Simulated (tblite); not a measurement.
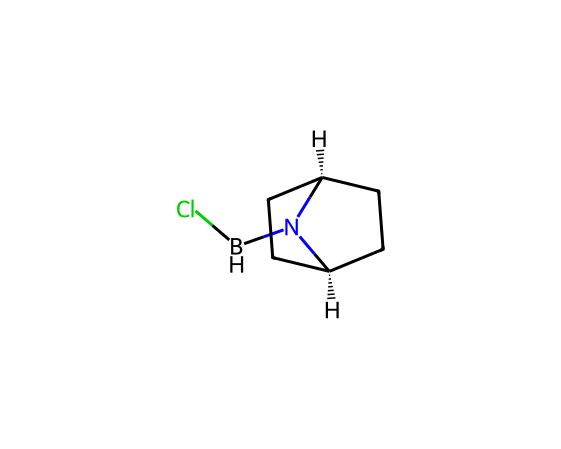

Source: calculation with tblite.

Skeletal drawing of a molecule.

**Give its SMILES.**

ClBN1[C@H]2CC[C@@H]1CC2

**What is the molecular formula?**

C6H11BClN.

**An optimisation with GFN2-xTB gave a structure of which point group?**

Cs.

Run time: the GFN2-xTB harmonic vibrations run behind this (20 atoms in its input) took 0.86 s (wall time) on one thread of Arm Neoverse V1, with a peak memory of 0.18 GiB. The host was shared, so the time is rough.
